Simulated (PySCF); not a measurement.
# SiF4 (silicon tetrafluoride): levels of theory compared

Wanted: a comparison of 6 runs (B3LYP/6-311+G**, BLYP/6-311+G**, M06-L/6-311+G**, PBE/6-311+G**, r2SCAN/6-311+G**, revPBE/6-311+G**) of SiF4 (silicon tetrafluoride). Input form: a Python script.

The calculation is run with PySCF 2.14.0.

**1. The system as given**

The species is SiF4 (5 atoms), meant as a singlet with charge 0. SMILES: `F[Si](F)(F)F`. The coordinates come from a PBE0-D4/def2-TZVP relaxation.

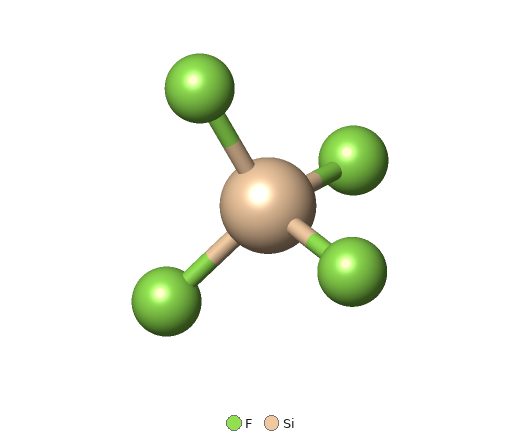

The structure, seen from a chosen angle (fluorine green, silicon light orange).

**2. A single-point energy at B3LYP/6-311+G(d,p) (run 1)**

input.xyz reads:

```xyz
5

F      0.143200    -0.791930     1.338460
Si     0.000000     0.000000     0.000000
F     -1.047100     1.144420     0.181750
F     -0.477230    -0.967810    -1.129040
F      1.381130     0.615320    -0.391170
```

run.py reads:

```python
# F[Si](F)(F)F
from pyscf import gto, dft

mol = gto.Mole()
mol.atom = 'input.xyz'
mol.verbose = 3
mol.charge = 0
mol.max_memory = 1860
mol.basis = '6-311+g**'
mol.build()

mf = dft.RKS(mol)
mf.xc = 'b3lyp'
mf.conv_tol = 1e-10
mf.grids.level = 5
mf.kernel()
if not mf.converged:
    mf = mf.newton().run(mf.mo_coeff, mf.mo_occ)

e_final = mf.e_tot
print('E(%s) = %.9f' % ('B3LYP', e_final))
```

On the command line:

```bash
$ OMP_NUM_THREADS=1 python run.py
```

Standard output:

```text
converged SCF energy = -689.267198193072
E(B3LYP) = -689.267198193
```

Wall time 20 s (1 thread of Arm Neoverse V1, shared host); peak memory 0.65 GiB.

**3. The energy at BLYP/6-311+G(d,p) (run 2)**

calc.py reads:

```python
from pyscf import gto, dft

molecule = gto.Mole()
molecule.atom = '''
F        0.143200      -0.791930       1.338460
Si       0.000000       0.000000       0.000000
F       -1.047100       1.144420       0.181750
F       -0.477230      -0.967810      -1.129040
F        1.381130       0.615320      -0.391170
'''
molecule.basis = '6-311+g**'
molecule.charge = 0
molecule.verbose = 3
molecule.max_memory = 1860
molecule.spin = 0
molecule.build()

mf = dft.RKS(molecule)
mf.xc = 'blyp'
mf.conv_tol = 1e-10
mf.grids.level = 5
mf.kernel()
if not mf.converged:
    mf = mf.newton().run(mf.mo_coeff, mf.mo_occ)

e_final = mf.e_tot
print('E(%s) = %.9f' % ('BLYP', e_final))
```

On the command line:

```bash
$ OMP_NUM_THREADS=1 python calc.py
```

Standard output:

```text
converged SCF energy = -689.225514030945
E(BLYP) = -689.225514031
```

Run time: 21 s. Hardware: 1 thread of Arm Neoverse V1, shared host; peak memory 0.65 GiB.

Run 3 isn't shown in full; the table further down has it.

**4. A single-point energy at PBE/6-311+G(d,p) (run 4)**

geometry.xyz reads:

```xyz
5

F      0.143200    -0.791930     1.338460
Si     0.000000     0.000000     0.000000
F     -1.047100     1.144420     0.181750
F     -0.477230    -0.967810    -1.129040
F      1.381130     0.615320    -0.391170
```

job.py reads:

```python
from pyscf import gto, dft

molecule = gto.Mole()
molecule.atom = 'geometry.xyz'
molecule.max_memory = 1860
molecule.charge = 0
molecule.basis = '6-311+g**'
molecule.verbose = 3
molecule.build()

mf = dft.RKS(molecule)
mf.xc = 'pbe'
mf.grids.level = 5
mf.conv_tol = 1e-10
mf.kernel()
if not mf.converged:
    mf = mf.newton().run(mf.mo_coeff, mf.mo_occ)

e_tot = mf.e_tot
print('E = %.10f Eh' % e_tot)
```

On the command line:

```bash
$ OMP_NUM_THREADS=1 python job.py
```

Standard output:

```text
converged SCF energy = -688.721402347185
E = -688.7214023472 Eh
```

Run time: 20 s. Hardware: 1 thread of Arm Neoverse V1, shared host; peak memory 0.65 GiB.

Run 5 isn't shown in full; the table further down has it.

**5. A single-point energy at revPBE/6-311+G(d,p) (run 6)**

job.py reads:

```python
# F[Si](F)(F)F
from pyscf import gto, dft

mol = gto.Mole()
mol.atom = [
    ('F', (0.143200, -0.791930, 1.338460)),
    ('Si', (0.000000, -0.000000, -0.000000)),
    ('F', (-1.047100, 1.144420, 0.181750)),
    ('F', (-0.477230, -0.967810, -1.129040)),
    ('F', (1.381130, 0.615320, -0.391170)),
]
mol.max_memory = 1860
mol.basis = '6-311+g**'
mol.spin = 0
mol.verbose = 3
mol.charge = 0
mol.build()

ks = dft.RKS(mol)
ks.xc = 'revpbe'
ks.conv_tol = 1e-10
ks.grids.level = 5
ks.kernel()
if not ks.converged:
    ks = ks.newton().run(ks.mo_coeff, ks.mo_occ)

e_final = ks.e_tot
print('Final energy', e_final)
```

On the command line:

```bash
$ OMP_NUM_THREADS=1 python job.py
```

Standard output:

```text
converged SCF energy = -689.035277953083
Final energy -689.0352779530832
```

It took 20 s on 1 thread of Arm Neoverse V1, shared host; peak memory 0.65 GiB.

**6. All runs side by side**

```tsv
run	level	energy (Eh)	dipole moment (D)	HOMO energy (eV)	LUMO energy (eV)	wall time
1	B3LYP/6-311+G**	-689.267198	0.00	-12.64	-0.90	20 s
2	BLYP/6-311+G**	-689.225514	0.00	-10.73	-1.41	21 s
3	M06-L/6-311+G**	-689.183094	0.00	-11.22	-0.88	42 s
4	PBE/6-311+G**	-688.721402	0.00	-10.79	-1.38	20 s
5	r2SCAN/6-311+G**	-689.064975	0.00	-11.35	-0.72	38 s
6	revPBE/6-311+G**	-689.035278	0.00	-10.70	-1.32	20 s
```

**7. Results**

```
            quantity          value
 run 6: total energy  -689.03528 Eh
run 6: dipole moment         0.00 D
  run 6: HOMO energy      -10.70 eV
  run 6: LUMO energy       -1.32 eV
run 6: HOMO–LUMO gap        9.38 eV
```

**Reading.** The HOMO–LUMO gap runs from 9.32 eV (BLYP/6-311+G**) to 11.74 eV (B3LYP/6-311+G**). Totals of different functionals can't be ranked against each other. All runs together took 2.7 min, the longest 42 s.
